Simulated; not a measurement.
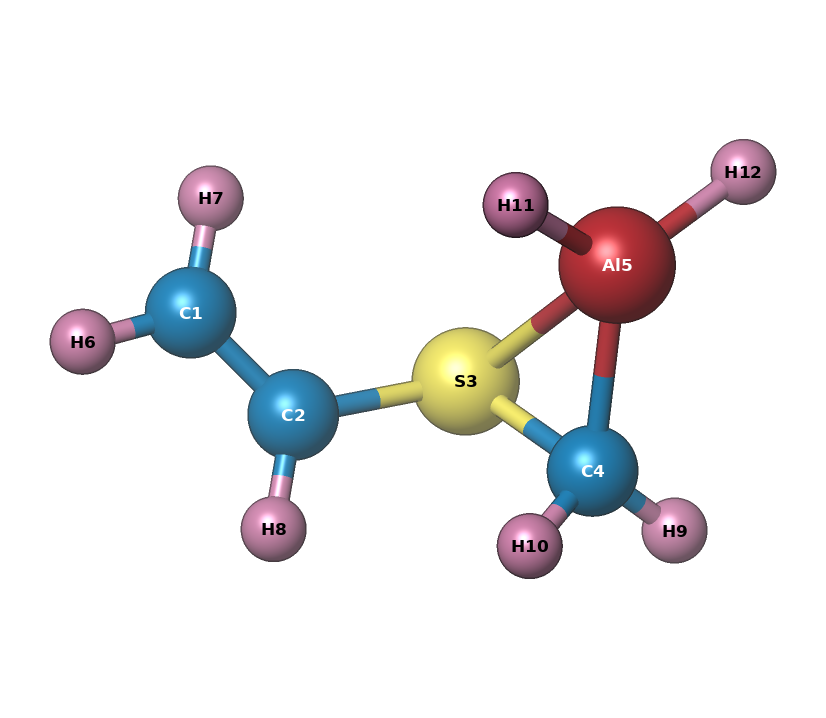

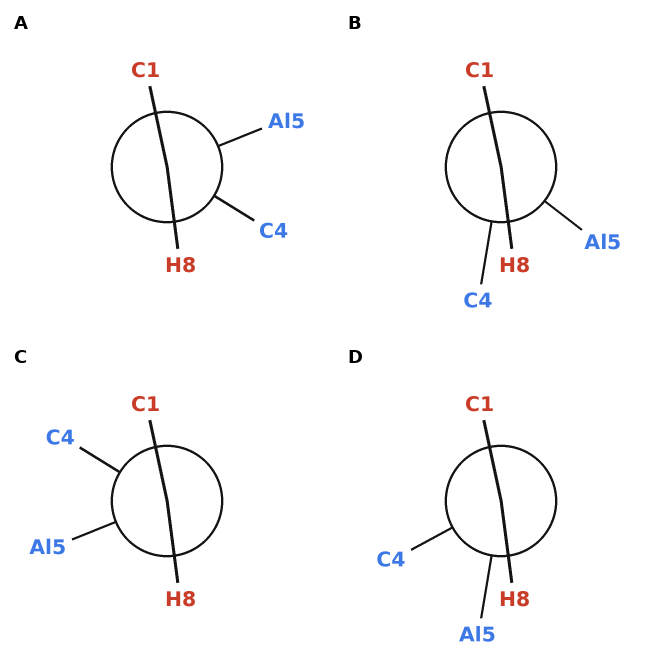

Depth is shown by fading: the farther an atom, the more it takes the colour of the background. Bonds that would overlap in a projection are set slightly apart. The computed structure is the end point of a PBE0-D4/def2-TZVP optimisation. No frequency run is at hand to confirm it as a minimum.

### Which Newman projection shows the view along C2–S3, with C2 in front?

A. The torsion angle C1–C2–S3–Al5 is 80°, synclinal (gauche).

Time and hardware: the PBE0-D4/def2-TZVP relaxation behind this (12 atoms in its input) took 32 s on 4 threads of AMD EPYC 9B45. The host was shared with other jobs. The program was a development build.
